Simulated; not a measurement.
**Geometry relaxation, with input and output: BNH$_{6}$O$_{2}$**

- system: BNH$_{6}$O$_{2}$
- method: RHF/def2-SVP

The input holds or restrains some coordinates. It belongs to a series of runs on one base structure; here: pulled along the bonds that form and break, towards end B. Figures and captions count atoms from 1; the log counts them from 0 in places.

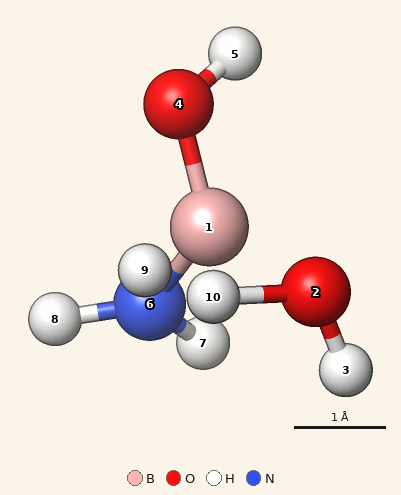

Fig. 1: The input geometry (ball-and-stick view, seen at a tilt; atoms are numbered from 1 in the order of the input). Bond lengths as drawn: B–N 1.55 Å, B–O 1.41 Å, H–N 1.06 Å and H–O 1.01 to 1.23 Å.

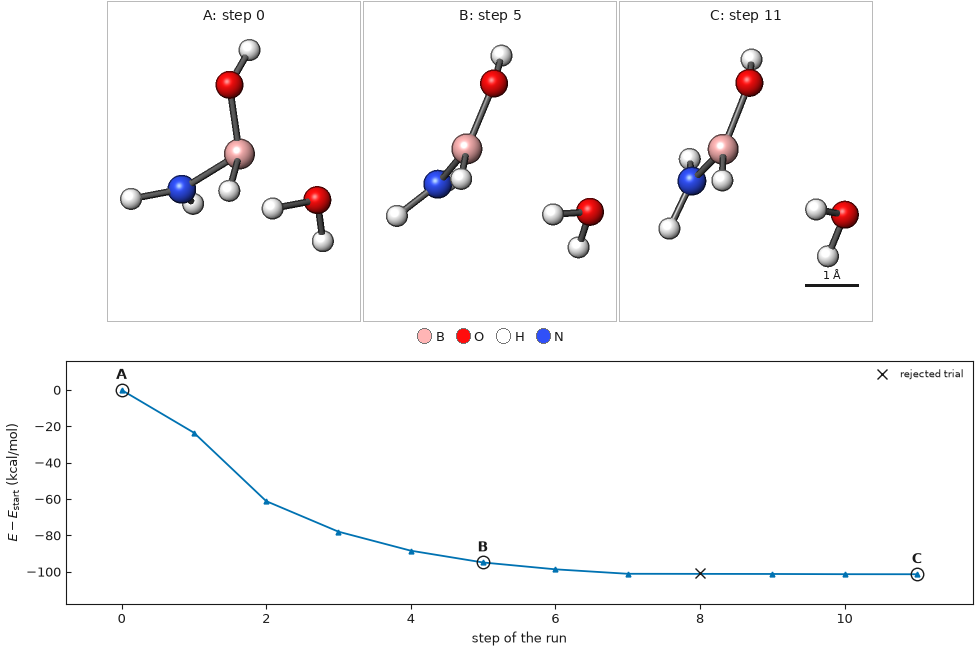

Fig. 2: Frames of the restrained relaxation (ball-and-stick view, seen at a tilt) above the curves, on which the letters mark them (the first geometry is step 0 here and step 1 in the log).

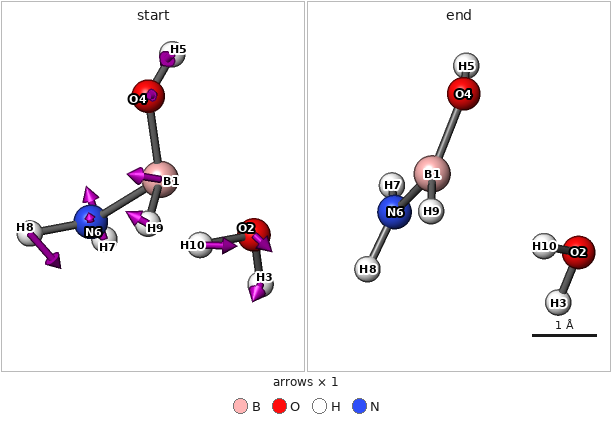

Fig. 3: Before (left) and after (right) the restrained relaxation, at one scale (ball-and-stick view, seen at a tilt). The pink arrows give the displacements, at true length. Over 11 geometry steps the energy falls by 101.3 kcal/mol. Largest force component: 4.2 eV/Å at the start, 1.2 eV/Å at the end. The line search rejected the trial step at point 8 (counted from 0) and went back. The largest move after the best rigid fit is that of H7, 0.91 Å. By element the largest moves are H 0.91 Å, B 0.62 Å, O 0.41 Å, N 0.17 Å. Among the contacts that change: B1–H9 1.490 → 1.196 Å, O2–H10 1.233 → 0.969 Å, B1–N6 1.550 → 1.410 Å, O4–H5 1.010 → 0.944 Å. Among the angles that change: O4–B1–H9 96.8° → 116.8°, N6–B1–H9 101.3° → 118.7°, H3–O2–H10 114.8° → 104.7°. (Atoms are counted from 1 in the order of the input.)

The input that produced these results follows, with the program's output.

**Input**
```yaml
crystal:
  periodic: [false, false, false]
  atoms:
    - { symbol: B, position_ang: [0.0, 0.0, 0.0] }
    - { symbol: O, position_ang: [0.0, 0.0, 1.76] }
    - { symbol: H, position_ang: [-0.9095, -0.2814, 2.0971] }
    - { symbol: O, position_ang: [1.2211, 0.0, -0.705] }
    - { symbol: H, position_ang: [1.5209, -0.9519, -0.8599] }
    - { symbol: "N", position_ang: [-1.3423, 0.0, -0.775] }
    - { symbol: H, position_ang: [-2.0112, -0.8164, -0.6764] }
    - { symbol: H, position_ang: [-1.5914, 0.8164, -1.4036] }
    - { symbol: H, position_ang: [0.0668, 1.4124, 0.4698] }
    - { symbol: H, position_ang: [0.0544, 1.1498, 1.3187] }
basis:
  gaussian: { orbitals: def2-SVP }
hamiltonian:
  xc: hf
relax:
  f_tol: 0.15
  max_steps: 25
  restrain:
    - { distance: [0, 8], at: 1.19, k: 30.0 }
    - { distance: [9, 1], at: 1.01, k: 30.0 }
    - { distance: [0, 1], at: 2.61, k: 30.0 }
    - { distance: [9, 8], at: 1.86, k: 30.0 }
```

Launch command:
```bash
dft run input.yaml --threads 1 --pin off --max-ram 2048MiB --backend cpu --events-out ev --progress --plain --runs-dir out
```

**What the program printed**
```
The last accepted step is kept in [file] (removed where the run ends without a failure and the disk answers)
Engine: dft, aarch64-unknown-linux-gnu
Functional definition: HF
  exchange = exact_x
  correlation = 0
939 factors; integrals over basis functions are off by at most 4.3e-4 eV
mean field evaluation 1: about -6311.0373 eV, gradient 4.6e1 eV
mean field evaluation 2: about -6311.1594 eV, gradient 4.7e1 eV
mean field evaluation 4: about -6315.6749 eV, gradient 3.5e0 eV
mean field evaluation 8: about -6315.7292 eV, gradient 8.8e-2 eV
mean field -6315.72928115 eV, -232.0987701273 hartree, gradient 2.9e-5 eV, S^2 0.000000; 0 other end points of the search recorded, 0 dependent functions left out
the calculation of the forces begins
reference -6315.72928115 eV, -232.0987701273 hartree; 17, 17 occupied and 69, 69 virtual orbitals, 939 factors
relax step   1: F+E_penalty+E_count = -6315.72928115 eV  Δ(F+E_penalty+E_count) = +0.000e0 eV  max|allowed force component| = 4.248e0 eV/Å  E_restraint = 27.08387916 eV  max|allowed force component, restraints' pulls added| = 3.216e1 eV/Å  Δτ_max = 0.0000 Å  (37 SCF iters, accepted)
  distance B 0 - H 8 = 1.4900 Å
  distance H 9 - O 1 = 1.2328 Å
  distance B 0 - O 1 = 1.7600 Å
  distance H 9 - H 8 = 0.8887 Å
these checks for a lower state are left out or cut short: starts, cluster_reference, orbital_swaps, neighbouring_geometries, increment
940 factors; integrals over basis functions are off by at most 1.1e-3 eV
mean field evaluation 16: about -6316.7462 eV, gradient 8.3e-1 eV
mean field -6316.74784306 eV, -232.1362015868 hartree, gradient 6.7e-5 eV, S^2 0.000000; 0 other end points of the search recorded, 0 dependent functions left out
[... from here on the field's lines of each further geometry are left out, up to the last ...]
relax step   2: F+E_penalty+E_count = -6316.74784306 eV  Δ(F+E_penalty+E_count) = -1.019e0 eV  max|allowed force component| = 5.484e0 eV/Å  E_restraint = 11.81055305 eV  max|allowed force component, restraints' pulls added| = 2.033e1 eV/Å  Δτ_max = 0.1949 Å  (39 SCF iters, accepted)
relax step   3: F+E_penalty+E_count = -6318.37947321 eV  Δ(F+E_penalty+E_count) = -1.632e0 eV  max|allowed force component| = 3.861e0 eV/Å  E_restraint = 3.01267667 eV  max|allowed force component, restraints' pulls added| = 1.046e1 eV/Å  Δτ_max = 0.1949 Å  (31 SCF iters, accepted)
relax step   4: F+E_penalty+E_count = -6319.10832119 eV  Δ(F+E_penalty+E_count) = -7.288e-1 eV  max|allowed force component| = 9.159e-1 eV/Å  E_restraint = 0.16832322 eV  max|allowed force component, restraints' pulls added| = 3.144e0 eV/Å  Δτ_max = 0.1945 Å  (31 SCF iters, accepted)
relax step   5: F+E_penalty+E_count = -6319.56123923 eV  Δ(F+E_penalty+E_count) = -4.529e-1 eV  max|allowed force component| = 1.334e0 eV/Å  E_restraint = 0.04495984 eV  max|allowed force component, restraints' pulls added| = 1.334e0 eV/Å  Δτ_max = 0.1996 Å  (32 SCF iters, accepted)
relax step   6: F+E_penalty+E_count = -6319.84243926 eV  Δ(F+E_penalty+E_count) = -2.812e-1 eV  max|allowed force component| = 1.433e0 eV/Å  E_restraint = 0.03264562 eV  max|allowed force component, restraints' pulls added| = 9.389e-1 eV/Å  Δτ_max = 0.1948 Å  (32 SCF iters, accepted)
relax step   7: F+E_penalty+E_count = -6320.00546694 eV  Δ(F+E_penalty+E_count) = -1.630e-1 eV  max|allowed force component| = 1.497e0 eV/Å  E_restraint = 0.02734125 eV  max|allowed force component, restraints' pulls added| = 8.412e-1 eV/Å  Δτ_max = 0.2000 Å  (31 SCF iters, accepted)
relax step   8: F+E_penalty+E_count = -6320.11214127 eV  Δ(F+E_penalty+E_count) = -1.067e-1 eV  max|allowed force component| = 1.160e0 eV/Å  E_restraint = 0.03141389 eV  max|allowed force component, restraints' pulls added| = 1.116e-1 eV/Å  Δτ_max = 0.2000 Å  (32 SCF iters, accepted)
relax step   9: F+E_penalty+E_count = -6320.09507600 eV  Δ(F+E_penalty+E_count) = +1.707e-2 eV  max|allowed force component| = 1.595e0 eV/Å  E_restraint = 0.02435638 eV  max|allowed force component, restraints' pulls added| = 5.114e-1 eV/Å  Δτ_max = 0.1820 Å  (32 SCF iters, rejected (line search))
relax step  10: F+E_penalty+E_count = -6320.11654305 eV  Δ(F+E_penalty+E_count) = -4.402e-3 eV  max|allowed force component| = 1.346e0 eV/Å  E_restraint = 0.02605098 eV  max|allowed force component, restraints' pulls added| = 2.627e-1 eV/Å  Δτ_max = 0.0884 Å  (32 SCF iters, accepted)
relax step  11: F+E_penalty+E_count = -6320.12174947 eV  Δ(F+E_penalty+E_count) = -5.206e-3 eV  max|allowed force component| = 1.190e0 eV/Å  E_restraint = 0.02995752 eV  max|allowed force component, restraints' pulls added| = 2.370e-1 eV/Å  Δτ_max = 0.0918 Å  (31 SCF iters, accepted)
the calculation of the forces begins
reference -6320.12291192 eV, -232.2602330798 hartree; 17, 17 occupied and 69, 69 virtual orbitals, 939 factors
relax step  12: F+E_penalty+E_count = -6320.12291192 eV  Δ(F+E_penalty+E_count) = -1.162e-3 eV  max|allowed force component| = 1.245e0 eV/Å  E_restraint = 0.02935196 eV  max|allowed force component, restraints' pulls added| = 8.528e-2 eV/Å  Δτ_max = 0.0389 Å  (33 SCF iters, accepted)
  distance B 0 - H 8 = 1.1962 Å
  distance H 9 - O 1 = 0.9691 Å
  distance B 0 - O 1 = 2.6235 Å
  distance H 9 - H 8 = 1.8682 Å
939 factors; integrals over basis functions are off by at most 7.8e-4 eV
mean field evaluation 96: about -6320.0805 eV, gradient 3.2e0 eV
mean field -6320.12291192 eV, -232.2602330798 hartree, gradient 6.7e-5 eV, S^2 0.000000; 1 other end points of the search recorded, 0 dependent functions left out
the calculation of the forces begins
reference -6320.12291192 eV, -232.2602330798 hartree; 17, 17 occupied and 69, 69 virtual orbitals, 939 factors
Total energy: -6320.12291192 eV, -232.2602330798 hartree
Atom 0 at     0.054576     0.444559    -0.428662 Å, force     0.020362    -0.127102    -0.512994 eV/Å
Atom 1 at    -0.105002     0.027375     2.156505 Å, force     0.331684     1.094835    -0.085610 eV/Å
Atom 2 at    -1.046442     0.120657     2.184934 Å, force     0.078218    -0.002325     0.009782 eV/Å
Atom 3 at     1.218009    -0.225237    -0.624795 Å, force    -0.009424     0.002845     0.006386 eV/Å
Atom 4 at     1.140192    -1.093784    -0.985024 Å, force    -0.022524     0.025563     0.016547 eV/Å
Atom 5 at    -1.205864    -0.006515    -0.872789 Å, force     0.008665     0.021899     0.020872 eV/Å
Atom 6 at    -1.366922    -0.892449    -1.305865 Å, force     0.006534     0.008035     0.004380 eV/Å
Atom 7 at    -2.030298     0.548171    -0.782060 Å, force     0.017921    -0.016784    -0.006389 eV/Å
Atom 8 at     0.135084     1.529957     0.067634 Å, force    -0.009946     0.237768    -0.153159 eV/Å
Atom 9 at     0.215467     0.876168     1.815821 Å, force    -0.421489    -1.244733     0.700184 eV/Å
Dipole moment:    -0.647499    -0.071223    -0.289148 e Å
```

**Trajectory as extended XYZ (Å, eV, eV/Å), 10 of the 12 frames kept, from step=1 to step=12**
```
10
Properties=species:S:1:pos:R:3:forces:R:3 step=1 energy=-6315.72928
B     0.0000    0.0000    0.0000   -1.0634   4.1793  -0.5295
O     0.0000    0.0000    1.7600   -2.8738  -3.8667  -0.2011
H    -0.9095   -0.2814    2.0971    2.7168   0.7973  -0.8255
O     1.2211    0.0000   -0.7050   -0.3429  -4.2484   1.4015
H     1.5209   -0.9519   -0.8599   -0.7439   2.8655   0.1984
N    -1.3423    0.0000   -0.7750    0.3918  -1.4674   1.4153
H    -2.0112   -0.8164   -0.6764    1.2878   2.3378  -0.5744
H    -1.5914    0.8164   -1.4036    0.6008  -2.2740   1.5371
H     0.0668    1.4124    0.4698    0.1356   2.0770  -1.4833
H     0.0544    1.1498    1.3187   -0.1089  -0.4004  -0.9384
10
Properties=species:S:1:pos:R:3:forces:R:3 step=2 energy=-6316.74784
B    -0.0073    0.0990   -0.1116   -0.3106   5.4836  -1.2954
O    -0.0055   -0.0073    1.8987   -0.5700   1.9426  -1.8663
H    -0.9083   -0.2832    2.1034    0.8756   0.7793   0.0177
O     1.2351   -0.0206   -0.7076   -0.0843  -3.3179   1.0501
H     1.5132   -0.9425   -0.8578   -0.3827   1.4098  -0.1207
N    -1.3447   -0.0055   -0.7762    0.1024  -1.4753   0.9623
H    -2.0014   -0.8002   -0.6790    0.9408   1.4683  -0.6430
H    -1.5906    0.7948   -1.3926    0.2005  -1.5996   1.2090
H     0.0681    1.4272    0.2754   -0.1379  -0.5592  -0.5139
H     0.0502    1.0671    1.4730   -0.6337  -4.1317   1.2001
10
Properties=species:S:1:pos:R:3:forces:R:3 step=3 energy=-6318.37947
B    -0.0064    0.2189   -0.2577    0.0283   3.8611  -1.1480
O    -0.0003    0.0274    2.0119   -0.1424   1.3667  -0.7801
H    -0.9054   -0.2694    2.1079    0.5172   0.7771   0.0077
O     1.2463   -0.0480   -0.7056    0.0626  -1.6627   0.6920
H     1.5082   -0.9416   -0.8600   -0.1572  -0.1260  -0.3327
N    -1.3481   -0.0162   -0.7774    0.1859  -0.6839   0.2630
H    -1.9920   -0.7923   -0.6855    0.6018   0.5659  -0.6056
H    -1.5937    0.7774   -1.3802   -0.3592  -1.1181   0.8690
H     0.0642    1.4102    0.1356   -0.1564  -0.3342  -0.3737
H     0.0360    0.9625    1.6368   -0.5807  -2.6459   1.4085
10
Properties=species:S:1:pos:R:3:forces:R:3 step=5 energy=-6319.56124
B     0.0398    0.4187   -0.4472   -0.5129  -0.1683  -0.0880
O    -0.0183   -0.0007    2.1401   -0.0550   0.6497  -0.0993
H    -0.9417   -0.2118    2.1604    0.1087   0.1676  -0.0094
O     1.2468   -0.1222   -0.6514    0.6114  -0.7432   0.0938
H     1.3783   -1.0291   -0.8951   -0.4691   0.3153  -0.0120
N    -1.2867   -0.0284   -0.8070    0.1306   1.3342  -0.3390
H    -1.8067   -0.8899   -0.7933    0.6634   0.2781  -0.3671
H    -1.7447    0.7722   -1.2550   -0.3062  -1.1774   0.7298
H     0.1030    1.5358    0.0078   -0.0489   0.2479  -0.5094
H     0.0390    0.8842    1.7663   -0.1220  -0.9040   0.6008
10
Properties=species:S:1:pos:R:3:forces:R:3 step=6 energy=-6319.84244
B     0.0512    0.4432   -0.4400   -0.0924  -0.4534  -0.5251
O    -0.0329    0.0062    2.1501    0.0753   1.2977  -0.3825
H    -0.9615   -0.1726    2.1682    0.0130   0.0874  -0.0103
O     1.2398   -0.1655   -0.6064    0.4023  -0.6439   0.0022
H     1.2960   -1.0623   -0.9176   -0.3625   0.4916   0.1521
N    -1.2473   -0.0081   -0.8130   -0.4793   0.7596  -0.1755
H    -1.6589   -0.9233   -0.9157    0.5679   0.4592  -0.2350
H    -1.8383    0.7661   -1.1072   -0.0228  -0.9389   0.4691
H     0.1128    1.5631   -0.0235    0.0453   0.3736  -0.2543
H     0.0478    0.8820    1.7309   -0.1467  -1.4328   0.9592
10
Properties=species:S:1:pos:R:3:forces:R:3 step=7 energy=-6320.00547
B     0.0598    0.4462   -0.4561   -0.0299  -0.3766  -0.1546
O    -0.0798   -0.0096    2.1224    0.1611   1.3979  -0.2241
H    -1.0256   -0.0330    2.1756    0.1337   0.0061  -0.0296
O     1.2420   -0.1872   -0.5988    0.2419  -0.3048  -0.1753
H     1.2544   -1.0660   -0.9493   -0.2094   0.1977   0.1119
N    -1.2297   -0.0192   -0.8017   -0.4656   0.7490  -0.2448
H    -1.5365   -0.9374   -1.0679    0.2751   0.3046  -0.0774
H    -1.9162    0.7161   -0.9299    0.1573  -0.8412   0.1767
H     0.1204    1.5544   -0.0087    0.0326   0.3638  -0.2742
H     0.1199    0.8647    1.7401   -0.2968  -1.4966   0.8914
10
Properties=species:S:1:pos:R:3:forces:R:3 step=8 energy=-6320.11214
B     0.0610    0.4674   -0.4395    0.0739  -0.2223  -0.4065
O    -0.0923    0.0128    2.1396    0.3225   1.0514  -0.1166
H    -1.0369    0.0254    2.1554   -0.0179   0.0049  -0.0099
O     1.2213   -0.2099   -0.6219    0.0079   0.0281  -0.0054
H     1.1561   -1.0964   -0.9354   -0.0812  -0.0107  -0.0086
N    -1.2165   -0.0001   -0.8173   -0.0003   0.0964  -0.0918
H    -1.3968   -0.9031   -1.2068    0.0496   0.0391  -0.0137
H    -2.0146    0.6007   -0.8264    0.0386  -0.0561   0.0692
H     0.1691    1.5673    0.0235   -0.0879   0.2293  -0.1939
H     0.1583    0.8647    1.7546   -0.3050  -1.1601   0.7771
10
Properties=species:S:1:pos:R:3:forces:R:3 step=10 energy=-6320.11654
B     0.0622    0.4497   -0.4290   -0.0214  -0.1084  -0.4160
O    -0.1037    0.0351    2.1544    0.2823   1.1837  -0.1041
H    -1.0497    0.0838    2.1273    0.1585   0.0114   0.0061
O     1.2187   -0.2266   -0.6333    0.0511  -0.0233  -0.0226
H     1.1341   -1.1024   -0.9754   -0.0262   0.0627   0.0245
N    -1.2063   -0.0088   -0.8409   -0.1815   0.0556  -0.0648
H    -1.3638   -0.8911   -1.2880   -0.0129   0.1176   0.0627
H    -2.0290    0.5584   -0.7654    0.1936  -0.1606  -0.0285
H     0.1476    1.5383    0.0634    0.0102   0.2073  -0.1986
H     0.1986    0.8924    1.8126   -0.4536  -1.3461   0.7414
10
Properties=species:S:1:pos:R:3:forces:R:3 step=11 energy=-6320.12175
B     0.0539    0.4438   -0.4281    0.1307  -0.3278  -0.5646
O    -0.1222    0.0237    2.1539    0.4434   1.0265  -0.0527
H    -1.0573    0.1578    2.1810   -0.0053   0.0003   0.0183
O     1.2240   -0.2267   -0.6234   -0.2058   0.1802   0.0390
H     1.1541   -1.0853   -1.0069   -0.0509  -0.0039   0.0147
N    -1.2055   -0.0064   -0.8833    0.1026   0.0578   0.0658
H    -1.3712   -0.8980   -1.3023    0.0347  -0.0006  -0.0049
H    -2.0347    0.5364   -0.7693    0.0104   0.0086  -0.0111
H     0.1326    1.5230    0.0803   -0.0121   0.2485  -0.1718
H     0.2351    0.8606    1.8238   -0.4478  -1.1896   0.6674
10
Properties=species:S:1:pos:R:3:forces:R:3 step=12 energy=-6320.12291
B     0.0546    0.4446   -0.4287    0.0204  -0.1271  -0.5130
O    -0.1050    0.0274    2.1565    0.3317   1.0948  -0.0856
H    -1.0464    0.1207    2.1849    0.0782  -0.0023   0.0098
O     1.2180   -0.2252   -0.6248   -0.0094   0.0028   0.0064
H     1.1402   -1.0938   -0.9850   -0.0225   0.0256   0.0165
N    -1.2059   -0.0065   -0.8728    0.0087   0.0219   0.0209
H    -1.3669   -0.8924   -1.3059    0.0065   0.0080   0.0044
H    -2.0303    0.5482   -0.7821    0.0179  -0.0168  -0.0064
H     0.1351    1.5300    0.0676   -0.0099   0.2378  -0.1532
H     0.2155    0.8762    1.8158   -0.4215  -1.2447   0.7002
```

**Summary**

- outcome: converged under the restraints of the input
- total energy: −6320.1229 eV
- mean-field energy: −6320.1229 eV
- largest force (length of the vector) at the end, held atoms and coordinates included: 1.489 eV/Å
- hardware: 1 thread of Arm Neoverse V1, 24 GiB of memory available, shared host
- wall time: 19 s
- peak memory: 0.14 GiB
